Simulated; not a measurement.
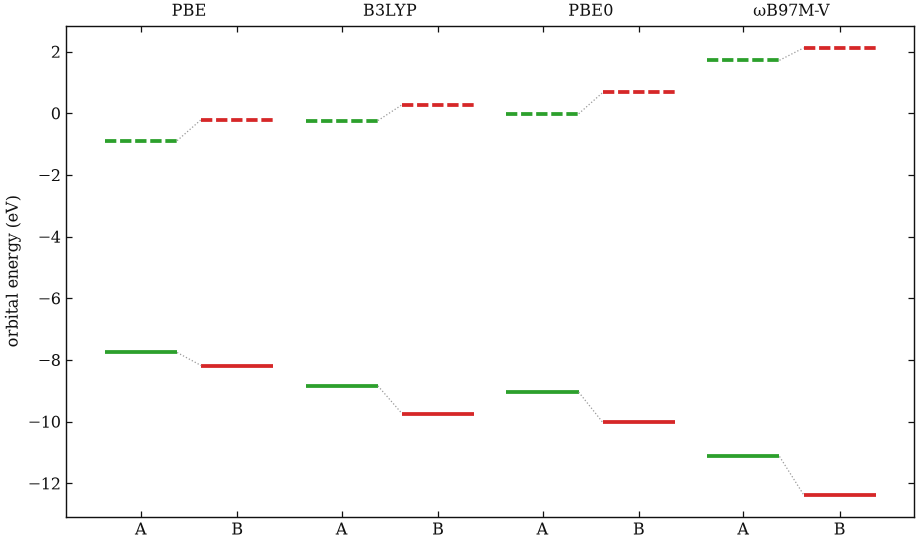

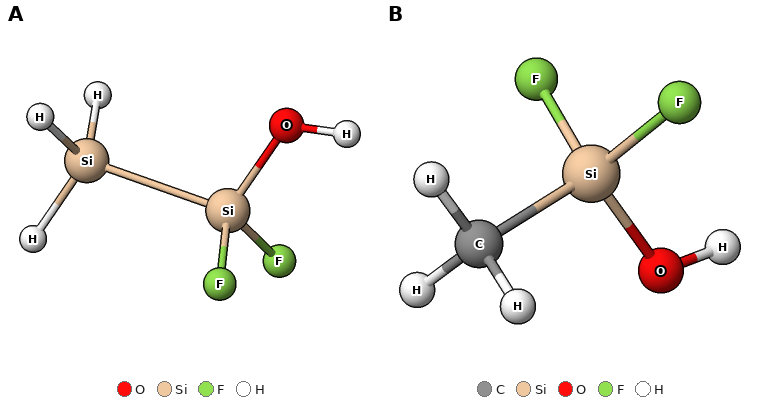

One change: A, Si₂H₄OF₂ (SMILES O[Si](F)(F)[SiH3]), becomes B, CH₄F₂OSi (SMILES C[Si](O)(F)F). SiH₃ on Si is replaced by CH₃. HOMO (solid) and LUMO (dashed) computed in def2-TZVPP at PBE0-D4/def2-TZVP geometries, both minima by their frequencies, gas phase. Empty levels above zero depend strongly on the basis.

**What does the change do to HOMO and LUMO?**

PBE: the HOMO falls by 0.43 eV, the LUMO rises by 0.69 eV, and the separation goes from 6.87 to 7.98 eV. B3LYP: the HOMO falls by 0.90 eV, the LUMO rises by 0.51 eV, and the separation goes from 8.60 to 10.01 eV. PBE0: the HOMO falls by 0.99 eV, the LUMO rises by 0.69 eV, and the separation goes from 9.03 to 10.70 eV. ωB97M-V: the HOMO falls by 1.24 eV, the LUMO rises by 0.40 eV, and the separation goes from 12.85 to 14.49 eV.

**Do the functionals agree on the effect?**

They agree on the direction for both levels; the HOMO shift lies between −1.24 and −0.43 eV and the LUMO shift between 0.40 and 0.69 eV, while the separations themselves differ by up to 6.5 eV between functionals.
